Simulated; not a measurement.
# Cu: a trial structure relaxed

Aim: relax Cu from this start, diamond type (Fd-3m, No. 227), and see where it ends.

Computed with an electronic-structure code (DFT r2SCAN, scalar-relativistic, plane waves, PAW, unless a step's input says otherwise).

## 1. Starting point

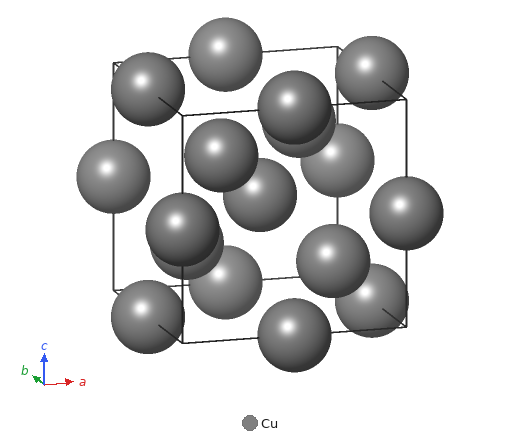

The starting structure, seen slightly off an axis (copper grey). The cell drawn here is the conventional one.

Structure file:

```cif
data_structure
_symmetry_space_group_name_H-M 'Fd-3m:1'
_symmetry_Int_Tables_number 227
_cell_length_a 4.7119
_cell_length_b 4.7119
_cell_length_c 4.7119
_cell_angle_alpha 90.000
_cell_angle_beta 90.000
_cell_angle_gamma 90.000
_cell_volume 104.61
loop_
_atom_site_label
_atom_site_type_symbol
_atom_site_symmetry_multiplicity
_atom_site_Wyckoff_symbol
_atom_site_fract_x
_atom_site_fract_y
_atom_site_fract_z
_atom_site_occupancy
Cu1 Cu 8 a 0.50000 0.00000 0.50000 1
```

## 2. A first look at the start

The input, input.yaml:

```yaml
crystal:
  lattice:
    - [0.0, 2.3559392742, 2.3559392742]
    - [2.3559392742, 0.0, 2.3559392742]
    - [2.3559392742, 2.3559392742, 0.0]
  atoms:
    - { symbol: Cu, position: [0.5, 0.5, 0.5] }
    - { symbol: Cu, position: [0.75, 0.75, 0.75] }
basis:
  ecutwfc: 500
kpoints:
  mp_grid: { grid: [6, 6, 6] }
hamiltonian:
  xc: r2scan
scf:
  occupations: { method: gaussian, width: 0.1 }
  lower_state_search: "off"
output:
  forces: true
  stress: true
  eigenvalues: true
```

The program printed (excerpt; [...] marks lines left out):

```text
Warning: RAYON_NUM_THREADS=1 ignored (pool sized by the plan → 1); use --threads N
[...]
Pseudopotentials: kind: paw
Pseudopotential: Cu, paw, valence charge 19, recommended cutoff 500 eV (meta_gga), Cu.paw
Functional definition: r2SCAN
[...]
Crystal: 2 atoms, lattice volume = 26.153 Å³
Basis set: ecut = 500 eV, 645 PW (Γ), exchange–correlation on 100×100×100 points (64 copies of the dense FFT grid, shifted against one another)
Bands: 23, of which v1, the nominal top of the filled ones, is band 19 counted from 1 (18 counted from 0)
Symmetry: 48 space group operations
Space group: Fd-3m (ITA 227), of the structure as read, at distance tolerance 3.0e-5 Å
k-points: 16 of 216
[...]
SCF iter   7: F=-13259.122751 eV  HF=-13259.122751 eV  |F-HF|=1.95e-9  |Δ(HF+E_count)|=   2.56e-8  Δρ=2.12e-6  dr2=1.24e-9  dr2_τ=1.81e-11  ethr=2.63e-10  ⟨swp⟩=5.4  Hψ=1547  notcnv=0
[...]
SCF converged after 7 iterations
Free energy (F): -13259.122751 eV
[...]
E sigma→0 (E₀):  -13259.119626 eV
Entropy (-TS):   -0.006251 eV (-3.125 meV/atom)
Fermi energy:    14.613780 eV
[...]
--- Forces (eV/Å), atoms counted from 1 ---
  atom   1  Cu     0.00000000    -0.00000000    -0.00000000
  atom   2  Cu     0.00000000    -0.00000000    -0.00000000
[...]
--- Stress (GPa, compression-positive) ---
       46.299529       0.000000      -0.000000
        0.000000      46.299529       0.000000
       -0.000000      -0.000000      46.299529
  P = ⅓ Tr σ = 46.2995 GPa (462.995 kbar)
--- Band table (eV; the first three rows and the last of 16) ---
[... band rows left out ...]
[...]
```

It took 1.8 s on 1 thread of an Arm CPU, shared host; peak memory 0.33 GiB.

Read-out: pressure 46.3 GPa, largest force 0.00 eV/Å, gap on this mesh none (metal). With stress or forces this large, a rough relaxation on a coarse mesh goes ahead of the careful one.

(Continued in part 2 of 3.)
